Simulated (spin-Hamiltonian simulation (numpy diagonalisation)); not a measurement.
# Muonium with an anisotropic coupling

Computed from the exact levels of a muon and an electron spin that couple to one another. The muon's hyperfine coupling is 417 MHz along its axis and 237 MHz across it; the field makes 35.3° with the axis. In the right-hand plot larger points have a larger amplitude, and those under 0.02 are left out.

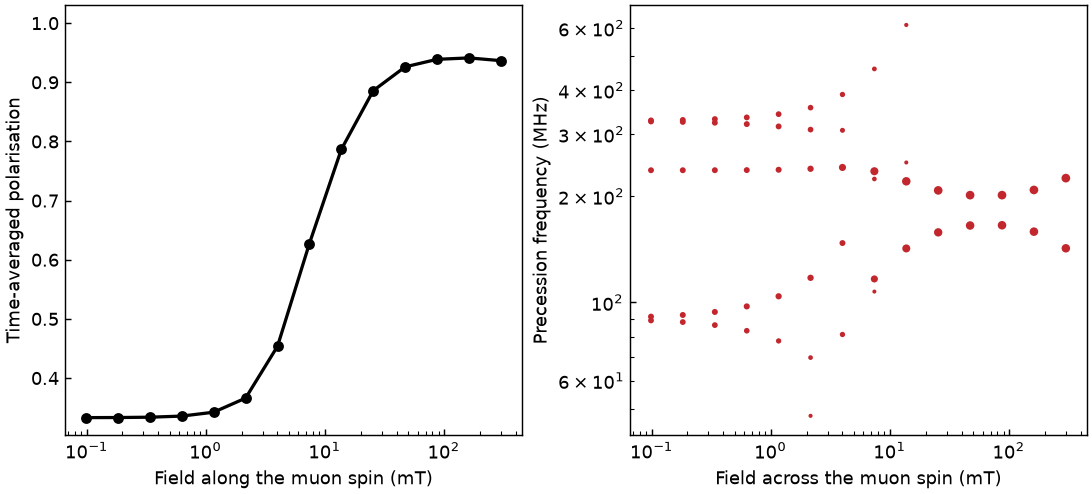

At the lowest field the muon keeps 33 % of its polarisation on average; at 300 mT along its spin it keeps 94 %. At 300 mT across the spin two frequencies remain, 142.36 and 225.11 MHz. Their sum, 367.5 MHz, is close to the coupling for this field direction, √(A∥² cos²θ + A⊥² sin²θ) = 366.9 MHz.
